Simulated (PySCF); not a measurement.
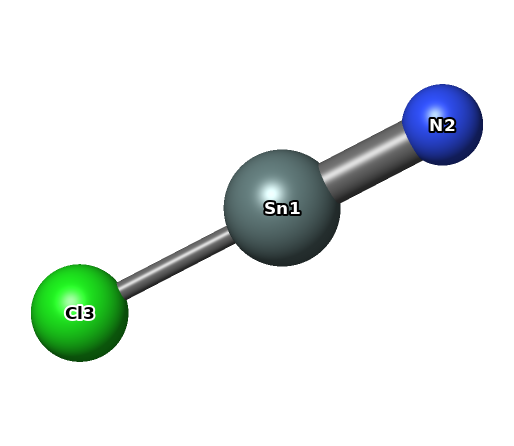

The thickness of each stick grows with its Mayer bond order. The computed structure is the end point of a PBE0/def2-TZVP with core potentials optimisation. Method: PBE0/def2-TZVP, core potentials on Sn (PySCF 2.14.0).

List the Mayer bond orders of Sn1–N2, Sn1–Cl3.

```tsv
bond	Mayer order	length (Å)
Sn1–N2	2.67	1.821
Sn1–Cl3	0.99	2.300
```

Cost: the PySCF run behind this (3 atoms in its input) took 15 s on 4 threads (processor not recorded).
